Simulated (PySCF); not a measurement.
**Cl2 (chlorine): B3LYP/6-31G(d) (spherical functions)**

Aim: the energy change on altering one bond length of Cl2 (chlorine) at B3LYP/6-31G* (spherical functions), from 2 runs. The job is set up through a Python script.

The calculation is run with PySCF 2.14.0.

2 further runs of the same task are left out: 2 set aside as unsound or not needed. Runs told in other sessions of the task aren't counted.

**1. Starting point**

Cl2: 2 atoms, total charge 0, spin state singlet. As SMILES, `ClCl`. Geometry: relaxed at GFN2-xTB.

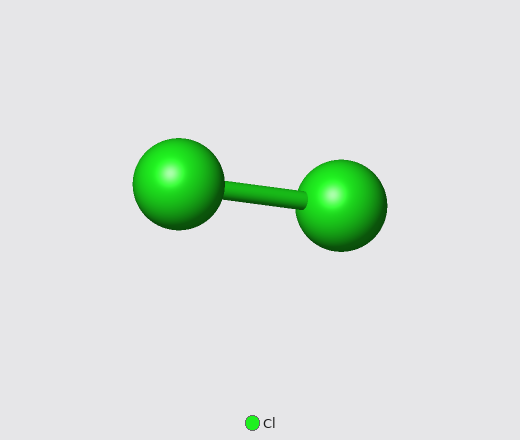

Viewed from a chosen angle; chlorine green.

**2. The energy at B3LYP/6-31G(d) (spherical functions)**

The input, input.py:

```python
# ClCl
from pyscf import gto, dft

mol = gto.Mole()
mol.atom = '''
Cl     1.624881    -0.541047     0.833105
Cl    -1.624881     0.541047    -0.833105
'''
mol.charge = 0
mol.verbose = 3
mol.unit = 'bohr'
mol.basis = '6-31g*'
mol.max_memory = 1860
mol.build()

ks = dft.RKS(mol, xc='b3lyp')
ks.grids.level = 5
ks.conv_tol = 1e-10
ks.kernel()
if not ks.converged:
    ks = ks.newton().run(ks.mo_coeff, ks.mo_occ)

e_final = ks.e_tot
print('E = %.10f Eh' % e_final)
```

Started as:

```bash
OMP_NUM_THREADS=1 python input.py
```

Output:

```text
converged SCF energy = -920.342661696249
E = -920.3426616962 Eh
```

Run time: 3.3 s. Hardware: 1 thread of Intel Xeon Platinum 8259CL at 2.50GHz (Skylake/Cascade Lake), shared host; peak memory 0.22 GiB.

**3. The distorted shape at the same level**

The input, input.py:

```python
from pyscf import gto, dft

mol = gto.M(
    atom='''
Cl     1.117844    -0.372216     0.573138
Cl    -0.859850     0.286310    -0.440860
''',
    charge=0,
    basis='6-31g*',
    verbose=3,
    max_memory=1860,
    spin=0,
)

mf = dft.RKS(mol)
mf.xc = 'b3lyp'
mf.grids.level = 5
mf.conv_tol = 1e-10
mf.kernel()
if not mf.converged:
    mf = mf.newton().run(mf.mo_coeff, mf.mo_occ)

etot = mf.e_tot
print('Final energy', etot)
```

Started as:

```bash
OMP_NUM_THREADS=1 python input.py
```

Output:

```text
converged SCF energy = -920.327199166478
Final energy -920.3271991664777
```

It took 2.9 s on 1 thread of Intel Xeon Platinum 8259CL at 2.50GHz (Skylake/Cascade Lake), shared host; peak memory 0.22 GiB.

**4. Outcome**

Level: B3LYP/6-31G* (spherical functions).

| quantity | value |
| --- | --- |
| first shape: total energy | -920.34266 Eh |
| first shape: dipole moment | 0.00 D |
| first shape: HOMO energy | -8.48 eV |
| first shape: LUMO energy | -3.64 eV |
| first shape: HOMO–LUMO gap | 4.83 eV |
| distorted shape: total energy | -920.32720 Eh |
| distorted shape: dipole moment | 0.00 D |
| distorted shape: HOMO energy | -9.00 eV |
| distorted shape: LUMO energy | -5.72 eV |
| distorted shape: HOMO–LUMO gap | 3.28 eV |
| energy change with the Cl1–Cl2 bond stretched from 2.016 to 2.318 Å | 0.421 eV |

What this shows: With the Cl1–Cl2 bond stretched from 2.016 to 2.318 Å the energy rises by 0.42 eV (40.6 kJ/mol). The first shape isn't relaxed at this level, so the change isn't measured from a minimum.
